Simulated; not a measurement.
Ag (slab)

```xyz
11
Lattice="2.8892 0.0000 0.0000 0.0000 2.8892 0.0000 0.0000 0.0000 34.4300" Properties=species:S:1:pos:R:3 pbc="T T T"
Ag    0.0000    0.0000    7.2630
Ag    1.4446    1.4446    9.2224
Ag    0.0000    0.0000   11.2245
Ag    1.4446    1.4446   13.2259
Ag    0.0000    0.0000   15.2208
Ag    1.4446    1.4446   17.2150
Ag    0.0000    0.0000   19.2092
Ag    1.4446    1.4446   21.2041
Ag    0.0000    0.0000   23.2055
Ag    1.4446    1.4446   25.2076
Ag    0.0000    0.0000   27.1670
```

Computed without spin polarisation.

Theory: DFT PBEsol, scalar-relativistic, plane waves, PAW.

The density is the valence pseudo-density of a PAW calculation; it isn't the true density close to the nuclei.

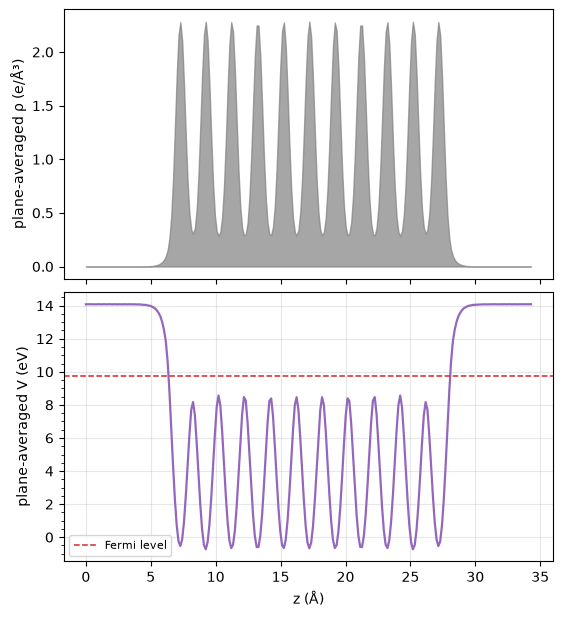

Figure 1. Plane average of the electrostatic potential (local pseudopotential plus Hartree) felt by an electron and of the valence electron density across the slab.

### What is the work function?

The potential is flat in the vacuum, 4.3 eV above the Fermi level; this is the work function, the same on both faces.

### How thick is the slab, and how wide the vacuum?

The outermost nuclei are 19.9 Å apart, in 11 atomic planes; the vacuum between periodic images is 14.5 Å wide.

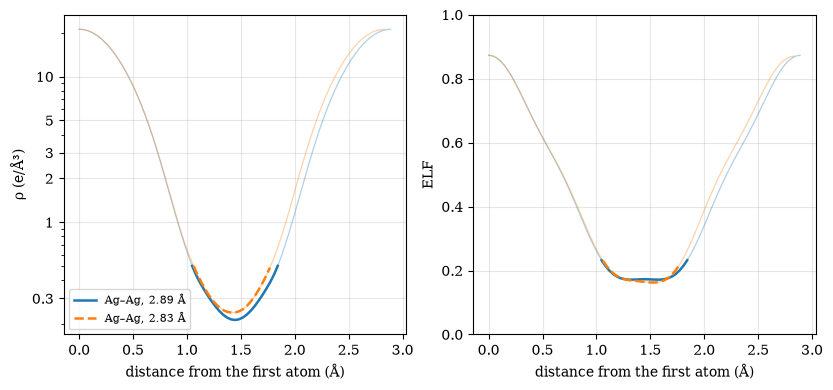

Figure 2. Valence pseudo-density and electron localisation function along straight lines between neighbouring atoms. Thin, pale parts lie inside the atomic spheres.

### Compare the contacts.

Ag–Ag (2.89 Å): ρ is about 0.21 e/Å³ halfway; the ELF is about 0.15 at the midpoint (no localised pair shows between them).
Ag–Ag (2.83 Å): ρ at the midpoint is about 0.24 e/Å³; the ELF is about 0.15 at the midpoint; no localised pair shows between them.

### Does the calculation give a band gap?

It is gapless in this calculation (a metal or semimetal).

Timing: the PBEsol relaxation behind this (11 atoms in its input) took 40 s (wall time) on 8 threads of Intel Xeon at 2.7 GHz, with a peak memory of 2.1 GiB. The command was `dft run input.yaml --threads 8 --pin off --max-ram 20480MiB --backend cpu --events-out ev --progress --plain --runs-dir out`. The host was shared, so the time is rough. The program was a development build.
